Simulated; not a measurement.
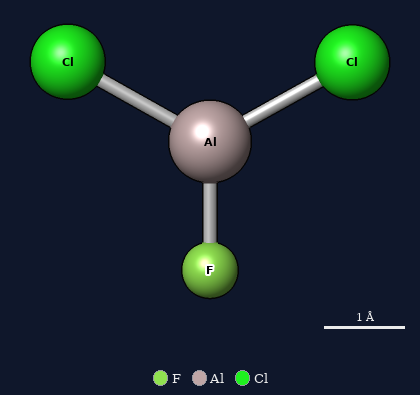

*The structure as given in the input (ball-and-stick view, seen on its broad side). Sticks mark near contacts.*

Bond lengths as drawn: Al–Cl 2.06 Å and Al–F 1.63 Å.

# Energy and gradient calculation of AlCl2F

- system: AlCl2F, SMILES [F][Al]([Cl])[Cl]
- method: SVWN5/6-31G**, RKS

The geometry comes from this level: PBE0-D4/def2-TZVP. Figures and captions count atoms from 1; the log counts them from 0 in places.

**Input file**
```yaml
crystal:
  periodic: [false, false, false]
  atoms:
    - {symbol: F, position_ang: [0.087420, 0.388220, 1.682350]}
    - {symbol: Al, position_ang: [0.004800, 0.021530, 0.093600]}
    - {symbol: Cl, position_ang: [1.223040, -1.463690, -0.663450]}
    - {symbol: Cl, position_ang: [-1.315270, 1.053930, -1.112510]}
basis:
  gaussian:
    orbitals: 6-31G_st__st_.json
hamiltonian:
  xc: {name: SVWN5}
output: {forces: true, orbitals: {seedname: orbitals}}
```

Launched with:
```bash
dft run input.yaml --threads 1 --pin off --max-ram 3480MiB --events-out events.jsonl --progress --plain --runs-dir runs
```

**What the program printed**
```
Functional definition: SVWN5
  name "SVWN5"
  exchange = slater_x
  correlation = vwn5_c
782 factors; their error is unknown
mean field evaluation 1: about -34234.5903 eV, gradient 3.7e1 eV
mean field evaluation 2: about -34223.4172 eV, gradient 9.2e1 eV
mean field evaluation 4: about -34237.0665 eV, gradient 3.4e0 eV
mean field evaluation 8: about -34237.0662 eV, gradient 7.8e-2 eV
mean field -34237.06620663 eV, -1258.1889763766 hartree, gradient 3.6e-5 eV, S^2 0.000000; 0 other end points of the search recorded, 0 dependent functions left out
the calculation of the forces begins
reference -34237.06624545 eV, -1258.1889778032 hartree; 28, 28 occupied and 44, 44 virtual orbitals, 782 factors
Total energy: -34237.06624545 eV, -1258.1889778032 hartree
Atom 0 at     0.087420     0.388220     1.682350 Å, force     0.009090     0.040693     0.176861 eV/Å
Atom 1 at     0.004800     0.021530     0.093600 Å, force    -0.003220    -0.014902    -0.066150 eV/Å
Atom 2 at     1.223040    -1.463690    -0.663450 Å, force     0.038530    -0.054028    -0.048038 eV/Å
Atom 3 at    -1.315270     1.053930    -1.112510 Å, force    -0.044400     0.028237    -0.062673 eV/Å
Dipole moment:    -0.001523    -0.006508    -0.027811 e Å
```

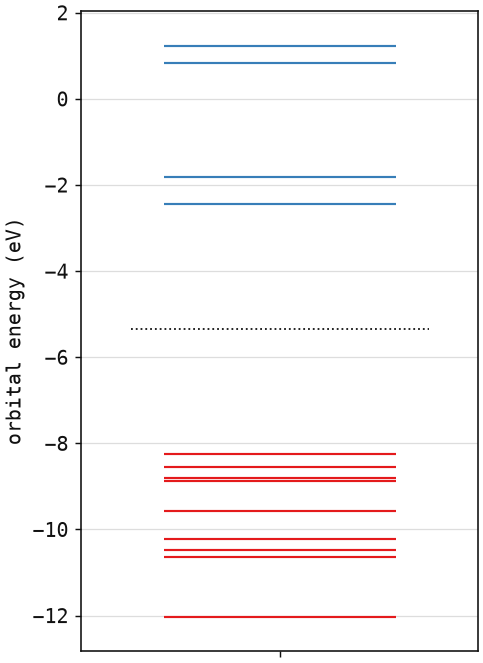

*Orbital energies near the frontier; the dotted line parts filled from empty levels, and levels within 0.02 eV of each other stand side by side.*

Highest filled −8.24 eV, lowest empty −2.45 eV, 5.79 eV apart.

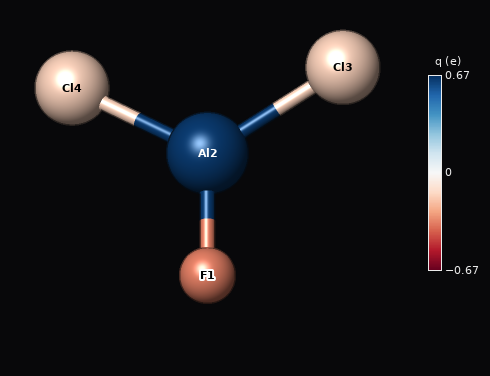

*Mulliken charges, as the colour of each atom (ball-and-stick view, seen at a tilt; atoms are numbered from 1 in the order of the input).*

By element: F −0.34, Al +0.64 and Cl −0.15 e.

**Key numbers**

| quantity | value |
| --- | --- |
| outcome | converged |
| total energy | −1258.188978 hartree |
| basis functions | 72 |
| largest force | 0.182 eV/Å |
| SCF solution under orbital rotations | stable |
| HOMO | −8.24 eV |
| LUMO | −2.45 eV |
| dipole moment | 0.14 D |
| hardware | 1 thread of Arm Neoverse V1, 24 GiB of memory available, shared host |
| wall time | 1.1 s |
| peak memory | 0.095 GiB |
